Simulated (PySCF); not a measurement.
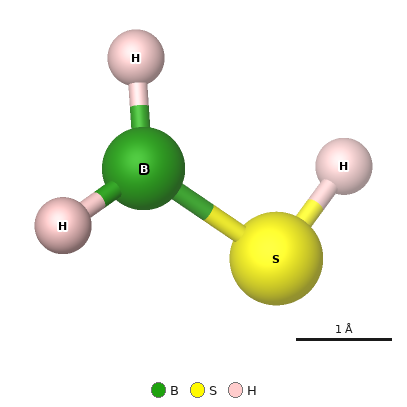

*The structure (ball-and-stick view, seen at a tilt).*

## Run report: BH₃S, frequency calculation

System: BH₃S.
Method: RKS PBE0-D4/def2-TZVP, density fitting (PySCF 2.14.0).

The geometry comes from this level: PBE0-D4/def2-TZVP.

### The input
```python
import json, numpy as np
from pyscf import gto, scf, dft, mp, cc
EV, BOHR = 27.211386245988, 0.529177210903
mol = gto.M(atom="""
B 0.000783 -0.490959 -0.725858
S 1.502263 0.393189 -0.446800
H -0.041596 -1.594806 -0.279204
H -0.904873 -0.003526 -1.324901
H 1.193162 1.545431 -1.066715
""", basis="def2-tzvp", charge=0, spin=0, max_memory=8670, verbose=0)
def mean_field(mol, dm=None):
    mf = dft.RKS(mol, xc="pbe0").density_fit()
    mf.conv_tol = 1e-9; mf.grids.level = 4
    mf.kernel(dm0=dm)
    if not mf.converged: mf = mf.newton().run(mf.mo_coeff, mf.mo_occ)
    assert mf.converged
    return mf
def d4(mol):
    from pyscf.dispersion.dftd4 import DFTD4Dispersion
    real = gto.M(atom=[(mol.atom_pure_symbol(i), mol.atom_coord(i)) for i in range(5)], unit='B', charge=mol.charge, spin=None, basis='def2-svp', verbose=0)
    r = DFTD4Dispersion(real, xc="pbe0", atm=True).get_dispersion(grad=True); return r["energy"], r["gradient"]
def energy_and_gradient(mol, dm=None):
    mf = mean_field(mol, dm); e, g = d4(mol)
    return mf, (mf.e_tot + e) * EV, (mf.nuc_grad_method().kernel()[:5] + g) * EV / BOHR
out = {}
from pyscf.hessian import thermo
mf = mean_field(mol); n = mol.natm; h = mf.Hessian().kernel(); x0 = mol.atom_coords()
for i in range(n):
    for a in range(3):
        g = []
        for s in (1, -1):
            x = x0.copy(); x[i, a] += s * 0.005; g.append(d4(mol.set_geom_(x, unit='B', inplace=False))[1])
        h[i, :, a, :] += (g[0] - g[1]) / 0.01
for i in range(n): h[i, i] -= h[i].sum(0)  # translational sum rule: the analytic Hessian lacks the grid's response
w = thermo.harmonic_analysis(mol, h, imaginary_freq=False)['freq_wavenumber']; r = w[w > 0] * 1.239842e-4; T = [298.15, 498.15, 698.15, 898.15]
print("Vibrations: " + " ".join(f"{a:.2f}" for a in w) + f" cm⁻¹, zero-point energy {r.sum() / 2:.6f} eV")
A = [r.sum() / 2 + 8.617333e-5 * t * np.log(1 - np.exp(-r / 8.617333e-5 / t)).sum() for t in T]
out.update(energy=(mf.e_tot + d4(mol)[0]) * EV, converged=True, hessian=(h.transpose(0, 2, 1, 3).reshape(3 * n, -1) * EV / BOHR**2).round(5).tolist(), temperatures=T, free_energy=A)
out['s2'] = mf.spin_square()[0]; out['nelec'] = mol.nelec
print(f"Total energy {out['energy']:.6f} eV, <S^2> {out['s2']:.4f}")
json.dump(out, open("out.json", "w"), default=float)
```

Launched with:
```bash
OMP_NUM_THREADS=4 python run.py
```

### The program's output
```
Vibrations: 661.31 667.24 830.85 943.27 965.92 1196.97 2611.65 2696.06 2719.68 cm⁻¹, zero-point energy 0.824058 eV
Total energy -11556.552778 eV, <S^2> 0.0000
```

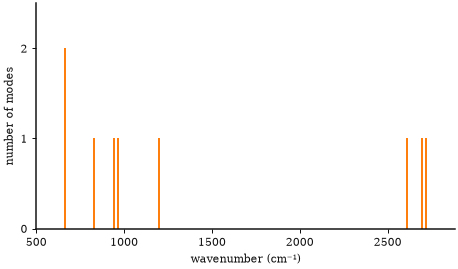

*Harmonic vibrational wavenumbers from the force constants; neighbouring modes closer than 9 cm⁻¹ are counted in one stick.*

9 modes from 661 to 2720 cm⁻¹, none imaginary.

### Key numbers

| quantity | value |
| --- | --- |
| outcome | converged |
| total energy | −11556.5528 eV |
| hardware | 4 threads of Arm Neoverse V1, 23 GiB of memory available, shared host |
| wall time | 25 s (CPU time 87 s) |
| peak memory | 1.2 GiB |
